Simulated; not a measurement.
# ClFH3MgN: two geometries relaxed, part 2 of 2

Aim: relax the geometries before and after the reaction (exchange4), and see whether they are two minima and how far apart in energy. Meant to form: Mg1–N5, H4–F2; to break: Mg1–F2, H4–N5. The start is a guess near the saddle point, from which both ends are pulled out.

RKS BHLYP-D4/6-31G*.

**4. Pulling towards end B**

Springs on the bonds that form and break draw the guess towards this end; the thresholds are loose.

Contents of input.yaml:

```yaml
crystal:
  periodic: [false, false, false]
  atoms:
    - { symbol: Mg, position_ang: [0.2365, -1.4148, -0.3423] }
    - { symbol: F, position_ang: [-1.1311, -0.4104, 1.2804] }
    - { symbol: Cl, position_ang: [-0.4435, -2.8198, -1.7961] }
    - { symbol: H, position_ang: [-0.4481, 0.4851, 0.8441] }
    - { symbol: "N", position_ang: [0.4828, 1.0166, 0.0454] }
    - { symbol: H, position_ang: [0.0713, 1.6849, -0.5906] }
    - { symbol: H, position_ang: [1.2322, 1.4584, 0.5592] }
basis:
  gaussian: { orbitals: "6-31G*" }
hamiltonian:
  xc: { name: BHLYP }
  dispersion: d4
relax:
  f_tol: 0.15
  max_steps: 25
  restrain:
    - { distance: [0, 4], at: 2.12, k: 30.0 }
    - { distance: [3, 1], at: 0.88, k: 30.0 }
    - { distance: [0, 1], at: 3.28, k: 30.0 }
    - { distance: [3, 4], at: 2.32, k: 30.0 }
```

Command:

```
$ dft run input.yaml --threads 2 --pin off --max-ram 3072MiB --backend cpu --events-out ev --progress --plain --runs-dir out
```

The log of the run:

```text
Warning: RAYON_NUM_THREADS=2 ignored (pool sized by the plan → 2); use --threads N
The last accepted step is kept in <dir> (removed where the run ends without a failure and the disk answers)
Engine: dft, x86_64-unknown-linux-gnu
Functional definition: BHLYP
  parameter a = 0.5
  exchange = (1 - a)*b88_x + a*exact_x
  correlation = lyp_c
737 factors; integrals over basis functions are off by at most 5.0e-4 eV
mean field evaluation 1: about -22217.3868 eV, gradient 5.1e1 eV
mean field evaluation 2: about -22216.1534 eV, gradient 5.7e1 eV
mean field evaluation 4: about -22222.4737 eV, gradient 2.0e0 eV
mean field evaluation 8: about -22222.5238 eV, gradient 1.2e-1 eV
mean field evaluation 16: about -22222.5238 eV, gradient 6.2e-5 eV
mean field -22222.52384405 eV, -816.6626883010 hartree, gradient 6.2e-5 eV, S^2 0.000000; 0 other end points of the search recorded, 0 dependent functions left out
the calculation of the forces begins
reference -22222.52402307 eV, -816.6626948801 hartree; 24, 24 occupied and 50, 50 virtual orbitals, 737 factors
relax step   1: F+E_penalty+E_count = -22222.63706308 eV  Δ(F+E_penalty+E_count) = +0.000e0 eV  max|allowed force component| = 3.392e0 eV/Å  E_restraint = 31.03063821 eV  max|allowed force component, restraints' pulls added| = 2.503e1 eV/Å  Δτ_max = 0.0000 Å  (26 SCF iters, accepted)
  distance Mg 0 - N 4 = 2.4744 Å
  distance H 3 - F 1 = 1.2078 Å
  distance Mg 0 - F 1 = 2.3478 Å
  distance H 3 - N 4 = 1.3368 Å
these checks for a lower state are left out or cut short: starts, cluster_reference, orbital_swaps, neighbouring_geometries, increment
737 factors; integrals over basis functions are off by at most 3.9e-4 eV
mean field -22221.89431811 eV, -816.6395536497 hartree, gradient 2.6e-5 eV, S^2 0.000000; 0 other end points of the search recorded, 0 dependent functions left out
the calculation of the forces begins
reference -22221.89449483 eV, -816.6395601439 hartree; 24, 24 occupied and 50, 50 virtual orbitals, 737 factors
relax step   2: F+E_penalty+E_count = -22222.00970417 eV  Δ(F+E_penalty+E_count) = +6.274e-1 eV  max|allowed force component| = 3.496e0 eV/Å  E_restraint = 13.98928513 eV  max|allowed force component, restraints' pulls added| = 1.834e1 eV/Å  Δτ_max = 0.1940 Å  (31 SCF iters, accepted)
  distance Mg 0 - N 4 = 2.3774 Å
  distance H 3 - F 1 = 1.0734 Å
  distance Mg 0 - F 1 = 2.6732 Å
  distance H 3 - N 4 = 1.6412 Å
these checks for a lower state are left out or cut short: starts, cluster_reference, orbital_swaps, neighbouring_geometries, increment
737 factors; integrals over basis functions are off by at most 3.7e-4 eV
mean field -22221.75394484 eV, -816.6343950271 hartree, gradient 1.3e-5 eV, S^2 0.000000; 0 other end points of the search recorded, 0 dependent functions left out
the calculation of the forces begins
reference -22221.75411976 eV, -816.6344014552 hartree; 24, 24 occupied and 50, 50 virtual orbitals, 737 factors
relax step   3: F+E_penalty+E_count = -22221.87165295 eV  Δ(F+E_penalty+E_count) = +1.381e-1 eV  max|allowed force component| = 3.363e0 eV/Å  E_restraint = 4.36012349 eV  max|allowed force component, restraints' pulls added| = 7.817e0 eV/Å  Δτ_max = 0.1946 Å  (32 SCF iters, accepted)
  distance Mg 0 - N 4 = 2.2790 Å
  distance H 3 - F 1 = 0.9354 Å
  distance Mg 0 - F 1 = 2.9138 Å
  distance H 3 - N 4 = 1.9619 Å
these checks for a lower state are left out or cut short: starts, cluster_reference, orbital_swaps, neighbouring_geometries, increment
737 factors; integrals over basis functions are off by at most 3.6e-4 eV
mean field evaluation 32: about -22221.7502 eV, gradient 2.2e-1 eV
mean field -22221.79395002 eV, -816.6358651905 hartree, gradient 2.7e-5 eV, S^2 0.000000; 0 other end points of the search recorded, 0 dependent functions left out
the calculation of the forces begins
reference -22221.79412421 eV, -816.6358715915 hartree; 24, 24 occupied and 50, 50 virtual orbitals, 737 factors
relax step   4: F+E_penalty+E_count = -22221.90930703 eV  Δ(F+E_penalty+E_count) = -3.765e-2 eV  max|allowed force component| = 2.692e0 eV/Å  E_restraint = 0.24934453 eV  max|allowed force component, restraints' pulls added| = 4.251e0 eV/Å  Δτ_max = 0.1947 Å  (31 SCF iters, accepted)
  distance Mg 0 - N 4 = 2.1266 Å
  distance H 3 - F 1 = 0.8772 Å
  distance Mg 0 - F 1 = 3.1750 Å
  distance H 3 - N 4 = 2.2455 Å
these checks for a lower state are left out or cut short: starts, cluster_reference, orbital_swaps, neighbouring_geometries, increment
737 factors; integrals over basis functions are off by at most 3.9e-4 eV
mean field -22222.07618870 eV, -816.6462372705 hartree, gradient 1.4e-5 eV, S^2 0.000000; 0 other end points of the search recorded, 0 dependent functions left out
the calculation of the forces begins
reference -22222.07636364 eV, -816.6462436996 hartree; 24, 24 occupied and 50, 50 virtual orbitals, 737 factors
relax step   5: F+E_penalty+E_count = -22222.18928334 eV  Δ(F+E_penalty+E_count) = -2.800e-1 eV  max|allowed force component| = 2.065e0 eV/Å  E_restraint = 0.08400815 eV  max|allowed force component, restraints' pulls added| = 2.895e0 eV/Å  Δτ_max = 0.1934 Å  (31 SCF iters, accepted)
  distance Mg 0 - N 4 = 2.0582 Å
  distance H 3 - F 1 = 0.9208 Å
  distance Mg 0 - F 1 = 3.2889 Å
  distance H 3 - N 4 = 2.3140 Å
these checks for a lower state are left out or cut short: starts, cluster_reference, orbital_swaps, neighbouring_geometries, increment
737 factors; integrals over basis functions are off by at most 3.4e-4 eV
mean field -22222.26943372 eV, -816.6533388939 hartree, gradient 1.1e-5 eV, S^2 0.000000; 0 other end points of the search recorded, 0 dependent functions left out
the calculation of the forces begins
reference -22222.26960907 eV, -816.6533453379 hartree; 24, 24 occupied and 50, 50 virtual orbitals, 737 factors
relax step   6: F+E_penalty+E_count = -22222.38278521 eV  Δ(F+E_penalty+E_count) = -1.935e-1 eV  max|allowed force component| = 1.912e0 eV/Å  E_restraint = 0.09391979 eV  max|allowed force component, restraints' pulls added| = 4.239e-1 eV/Å  Δτ_max = 0.1999 Å  (31 SCF iters, accepted)
  distance Mg 0 - N 4 = 2.0522 Å
  distance H 3 - F 1 = 0.9177 Å
  distance Mg 0 - F 1 = 3.2733 Å
  distance H 3 - N 4 = 2.3059 Å
these checks for a lower state are left out or cut short: starts, cluster_reference, orbital_swaps, neighbouring_geometries, increment
737 factors; integrals over basis functions are off by at most 3.4e-4 eV
mean field -22222.33748411 eV, -816.6558396998 hartree, gradient 9.6e-6 eV, S^2 0.000000; 0 other end points of the search recorded, 0 dependent functions left out
the calculation of the forces begins
reference -22222.33766045 eV, -816.6558461799 hartree; 24, 24 occupied and 50, 50 virtual orbitals, 737 factors
relax step   7: F+E_penalty+E_count = -22222.44947301 eV  Δ(F+E_penalty+E_count) = -6.669e-2 eV  max|allowed force component| = 1.847e0 eV/Å  E_restraint = 0.08560088 eV  max|allowed force component, restraints' pulls added| = 2.653e-1 eV/Å  Δτ_max = 0.1993 Å  (30 SCF iters, accepted)
  distance Mg 0 - N 4 = 2.0561 Å
  distance H 3 - F 1 = 0.9168 Å
  distance Mg 0 - F 1 = 3.2749 Å
  distance H 3 - N 4 = 2.3045 Å
these checks for a lower state are left out or cut short: starts, cluster_reference, orbital_swaps, neighbouring_geometries, increment
737 factors; integrals over basis functions are off by at most 3.6e-4 eV
mean field evaluation 64: about -22222.3594 eV, gradient 1.1e-5 eV
mean field -22222.35939079 eV, -816.6566447555 hartree, gradient 1.1e-5 eV, S^2 0.000000; 0 other end points of the search recorded, 0 dependent functions left out
the calculation of the forces begins
reference -22222.35956795 eV, -816.6566512659 hartree; 24, 24 occupied and 50, 50 virtual orbitals, 737 factors
relax step   8: F+E_penalty+E_count = -22222.47066535 eV  Δ(F+E_penalty+E_count) = -2.119e-2 eV  max|allowed force component| = 1.804e0 eV/Å  E_restraint = 0.06986788 eV  max|allowed force component, restraints' pulls added| = 1.645e-1 eV/Å  Δτ_max = 0.1926 Å  (31 SCF iters, accepted)
  distance Mg 0 - N 4 = 2.0638 Å
  distance H 3 - F 1 = 0.9148 Å
  distance Mg 0 - F 1 = 3.2710 Å
  distance H 3 - N 4 = 2.3056 Å
these checks for a lower state are left out or cut short: starts, cluster_reference, orbital_swaps, neighbouring_geometries, increment
737 factors; integrals over basis functions are off by at most 3.6e-4 eV
mean field -22222.36753319 eV, -816.6569439830 hartree, gradient 1.5e-5 eV, S^2 0.000000; 0 other end points of the search recorded, 0 dependent functions left out
the calculation of the forces begins
reference -22222.36771024 eV, -816.6569504897 hartree; 24, 24 occupied and 50, 50 virtual orbitals, 737 factors
relax step   9: F+E_penalty+E_count = -22222.47894904 eV  Δ(F+E_penalty+E_count) = -8.284e-3 eV  max|allowed force component| = 1.679e0 eV/Å  E_restraint = 0.07482177 eV  max|allowed force component, restraints' pulls added| = 2.243e-2 eV/Å  Δτ_max = 0.0303 Å  (31 SCF iters, accepted)
  distance Mg 0 - N 4 = 2.0616 Å
  distance H 3 - F 1 = 0.9153 Å
  distance Mg 0 - F 1 = 3.2713 Å
  distance H 3 - N 4 = 2.3042 Å
737 factors; integrals over basis functions are off by at most 3.6e-4 eV
mean field -22222.36753319 eV, -816.6569439830 hartree, gradient 1.5e-5 eV, S^2 0.000000; 1 other end points of the search recorded, 0 dependent functions left out
the calculation of the forces begins
reference -22222.36771024 eV, -816.6569504897 hartree; 24, 24 occupied and 50, 50 virtual orbitals, 737 factors
Total energy: -22222.47912609 eV, -816.6610449465 hartree
Atom 0 at     0.213010    -0.981006    -0.880131 Å, force     0.146303     1.676939     0.850153 eV/Å
Atom 1 at    -1.528716    -0.234420     1.786392 Å, force    -0.470598    -0.861492     0.103224 eV/Å
Atom 2 at    -0.039938    -2.943153    -1.810970 Å, force    -0.002848    -0.014351    -0.002945 eV/Å
Atom 3 at    -1.000614     0.457510     1.503194 Å, force     0.928455     0.888951    -0.659019 eV/Å
Atom 4 at     0.555140     0.910525    -0.135063 Å, force    -0.595385    -1.678913    -0.283166 eV/Å
Atom 5 at     0.338437     1.696843    -0.727943 Å, force    -0.007513    -0.008795    -0.003645 eV/Å
Atom 6 at     1.462782     1.093702     0.264622 Å, force     0.001587    -0.002340    -0.004603 eV/Å
Dipole moment:     0.396677     0.625970    -0.096282 e Å
```

Wall time 13 s (2 threads of Intel Xeon Platinum 8488C (Sapphire Rapids), shared host); peak memory 0.19 GiB.

Step by step:

```csv
step,energy from step 1 (eV),largest force component (eV/Å)
1,0.0000,3.3919
2,0.6274,3.4955
3,0.7654,3.3632
4,0.7278,2.6919
5,0.4478,2.0646
6,0.2543,1.9122
7,0.1876,1.8471
8,0.1664,1.8039
9,0.1581,1.6789
```

Step 1 is the start. Energies and forces in the table leave out the springs, which the log lists apart; the run stops on the force with the springs' pull added.

After: Bond lengths: Mg1–Cl3 2.186 Å, F2–H4 0.915 Å, Mg1–N5 2.062 Å, N5–H6 1.008 Å, N5–H7 1.009 Å. Angles: Cl3–Mg1–N5 175.2°, Mg1–N5–H6 117.9°, Mg1–N5–H7 117.3°, H6–N5–H7 106.5°.

Pairs that crossed the distance rule for bonds on the way: came closer F2–H4; moved apart Mg1–F2.

**5. Relaxing end B**

It starts where the restrained run ended.

Contents of input.yaml:

```yaml
crystal:
  periodic: [false, false, false]
  atoms:
    - { symbol: Mg, position_ang: [0.21301, -0.981006, -0.880131] }
    - { symbol: F, position_ang: [-1.528716, -0.23442, 1.786392] }
    - { symbol: Cl, position_ang: [-0.039938, -2.943153, -1.81097] }
    - { symbol: H, position_ang: [-1.000614, 0.45751, 1.503194] }
    - { symbol: "N", position_ang: [0.55514, 0.910525, -0.135063] }
    - { symbol: H, position_ang: [0.338437, 1.696843, -0.727943] }
    - { symbol: H, position_ang: [1.462782, 1.093702, 0.264622] }
basis:
  gaussian: { orbitals: "6-31G*" }
hamiltonian:
  xc: { name: BHLYP }
  dispersion: d4
relax:
  f_tol: 0.03
  max_steps: 50
```

Command:

```
$ dft run input.yaml --threads 2 --pin off --max-ram 3072MiB --backend cpu --events-out ev --progress --plain --runs-dir out
```

The log of the run, shortened:

```text
Warning: RAYON_NUM_THREADS=2 ignored (pool sized by the plan → 2); use --threads N
[...]
[... 1 set-up line as earlier in the session ...]
[...]
738 factors; integrals over basis functions are off by at most 3.5e-4 eV
[...]
mean field -22222.36753957 eV, -816.6569442174 hartree, gradient 6.5e-5 eV, S^2 0.000000; 0 other end points of the search recorded, 0 dependent functions left out
[...]
reference -22222.36771560 eV, -816.6569506865 hartree; 24, 24 occupied and 50, 50 virtual orbitals, 738 factors
relax step   1: F+E_penalty+E_count = -22222.47895543 eV  Δ(F+E_penalty+E_count) = +0.000e0 eV  max|allowed force component| = 1.679e0 eV/Å  Δτ_max = 0.0000 Å  (26 SCF iters, accepted)
[...]
relax step   5: F+E_penalty+E_count = -22223.75045302 eV  Δ(F+E_penalty+E_count) = -3.275e-1 eV  max|allowed force component| = 1.037e0 eV/Å  Δτ_max = 0.1945 Å  (30 SCF iters, accepted)
[...]
mean field -22225.17176811 eV, -816.7599977155 hartree, gradient 1.1e-5 eV, S^2 0.000000; 1 other end points of the search recorded, 0 dependent functions left out
[...]
reference -22225.17195353 eV, -816.7600045297 hartree; 24, 24 occupied and 50, 50 virtual orbitals, 738 factors
Total energy: -22225.30136817 eV, -816.7647604297 hartree
Atom 0 at    -0.584526    -1.085952     0.046685 Å, force     0.007565     0.007884    -0.006008 eV/Å
Atom 1 at    -1.672494    -1.071178     1.404266 Å, force    -0.005425    -0.003774     0.004838 eV/Å
Atom 2 at     0.283989    -2.155514    -1.698009 Å, force    -0.001132    -0.004967    -0.001338 eV/Å
Atom 3 at     0.035111     1.390700     0.831369 Å, force    -0.000886     0.002677     0.003500 eV/Å
Atom 4 at     0.367807     0.827135     0.060542 Å, force     0.003232     0.002868     0.000154 eV/Å
Atom 5 at     0.197658     1.343522    -0.792186 Å, force     0.002261    -0.004503     0.001828 eV/Å
Atom 6 at     1.372556     0.751288     0.147435 Å, force    -0.005615    -0.000186    -0.002975 eV/Å
Dipole moment:     0.504922     1.281779     0.174848 e Å
```

Run time: 27 s. Hardware: 2 threads of Intel Xeon Platinum 8488C (Sapphire Rapids), shared host; peak memory 0.18 GiB.

Step by step:

| step | energy from step 1 (eV) | largest force component (eV/Å) |
| --- | --- | --- |
| 1 | 0.0000 | 1.6789 |
| 2 | -0.3545 | 0.7239 |
| 3 | -0.6136 | 0.6446 |
| 4 | -0.9440 | 0.6831 |
| 5 | -1.2715 | 1.0371 |
| 6 | -1.6378 | 1.7670 |
| 7 | -2.1442 | 2.0694 |
| 8 | -2.2361 | 4.0667 |
| 9 | -2.6486 | 0.9136 |
| 10x | -2.6313 | 1.6546 |
| 11 | -2.7144 | 0.6446 |
| 12 | -2.7530 | 0.2600 |
| 13 | -2.7658 | 0.1819 |
| 14 | -2.7955 | 0.4150 |
| 15 | -2.8079 | 0.4329 |
| 16 | -2.8174 | 0.2990 |
| 17 | -2.8210 | 0.1014 |
| 18 | -2.8219 | 0.0153 |
| 19 | -2.8222 | 0.0079 |

Step 1 is the start. 1 step was tried and not accepted (10; marked x where the table lists them).

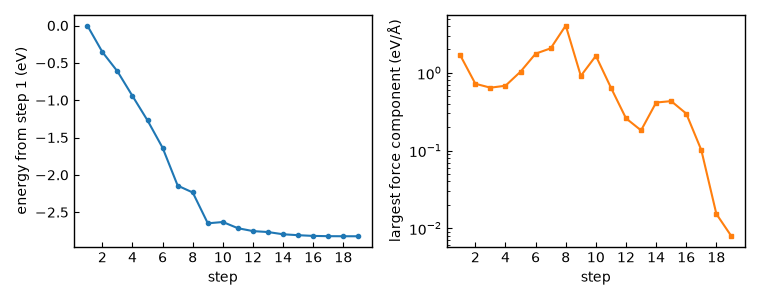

How energy and force went from step to step.

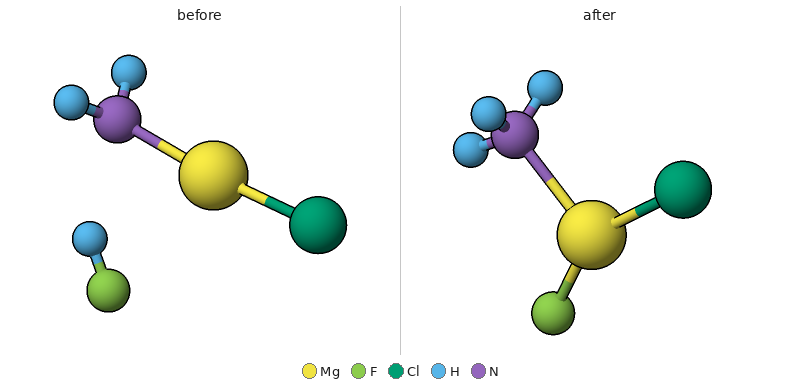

Before and after, at one scale.

After: Bond lengths: Mg1–F2 1.740 Å, Mg1–Cl3 2.223 Å, Mg1–N5 2.137 Å, H4–N5 1.011 Å, N5–H6 1.011 Å, N5–H7 1.011 Å. Angles: F2–Mg1–Cl3 149.4°, F2–Mg1–N5 105.4°, Cl3–Mg1–N5 105.2°, Mg1–N5–H4 110.9°, Mg1–N5–H6 112.1°, Mg1–N5–H7 112.1°, H4–N5–H6 107.6°, H4–N5–H7 107.6°, H6–N5–H7 106.1°.

Pairs that crossed the distance rule for bonds on the way: came closer Mg1–F2, H4–N5; moved apart F2–H4.

**6. What came out**

What follows sums up all 2 parts.

| quantity | value |
| --- | --- |
| end A | 13 moves, 1.264 eV lower |
| end B | 17 moves, 2.822 eV lower |
| largest difference between the ends | 0.01 Å |
| end B relative to end A | -0.000 eV |

What this shows: Both starts fell into the same minimum (no atom differs by more than 0.01 Å), so from this start no second minimum was found and no band was run; another arrangement could still be one.
